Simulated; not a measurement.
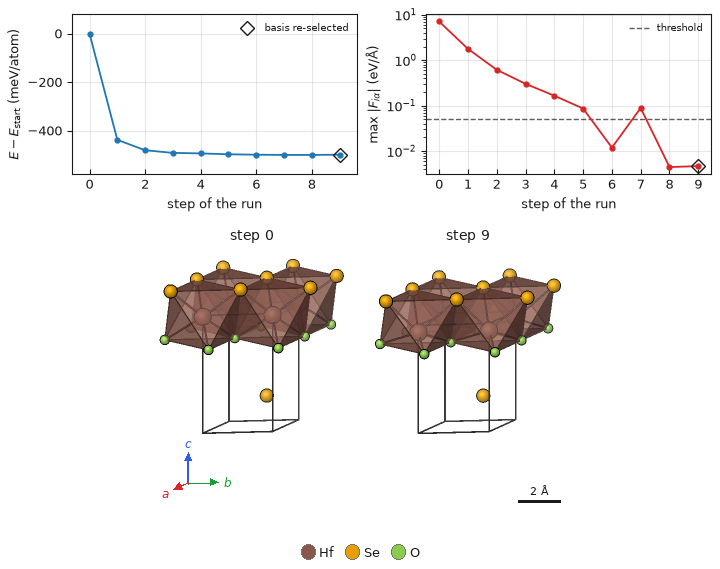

First and last geometry of a relaxation of a crystal of HfSeO (a generated structure, set up in P3m1) (coarse preliminary run), with the history of the run. A polyhedral model of the cell of the calculation, seen slightly off an axis.

These are results of an electronic-structure code, DFT PBEsol, scalar-relativistic, plane waves, PAW, not measurements. Settings: plane-wave cutoff 420 eV; k-point mesh 6 × 6 × 4; occupations gaussian; smearing width 0.1 eV; no spin polarisation; cell and atoms relaxed; force threshold 0.05 eV/Å; at most 80 steps.

Q: Did the run converge, and what did it change?

A: It converged. The largest move relative to the cell is that of the Hf atom, 0.28 Å along −c. Largest moves by element: Hf 0.28 Å, O 0.17 Å, Se 0.11 Å. The volume changes by −6.1 %, with a = b 3.413 → 3.452 Å (+1.1 %), c 5.793 → 5.317 Å (−8.2 %). Some distances before and after: Hf–O 2.343 → 2.115 Å, Hf–Se 2.461 → 2.651 Å, Hf–Hf 3.413 → 3.452 Å. Among the angles between lasting bonds that change: Se–Hf–O 176.0° → 158.3°, Hf–O–Hf 93.5° → 109.4°, O–Hf–O 93.5° → 109.4°. The space group stays P3m1 (No. 156). Over 8 accepted moves (9 points after the start) the energy falls by 499 meV per atom. The largest force component goes from 7.1 to 0.0047 eV/Å. The pressure goes from 2.48 to −0.07 GPa. At 1 point the geometry stayed and the basis and grid were re-selected for the new cell (energy shift of 0.9 meV per atom at most each time). The run took about 50 core-seconds on a shared host.

```tsv
step	E − E(0), meV/atom	largest force component, eV/Å	pressure, GPa	volume, Å³/atom	note
0	0.00	7.1145	2.48	19.483	
1	-438.01	1.7795	-3.05	19.503	
2	-480.89	0.6161	1.52	20.231	
3	-491.68	0.3030	-0.26	19.755	
4	-493.96	0.1656	0.07	19.366	
5	-497.47	0.0867	0.37	18.799	
6	-499.29	0.0120	-0.17	18.601	
7	-500.13	0.0889	0.45	18.096	
8	-500.09	0.0045	0.00	18.287	
9	-499.21	0.0047	-0.07	18.287	same geometry, new basis
```
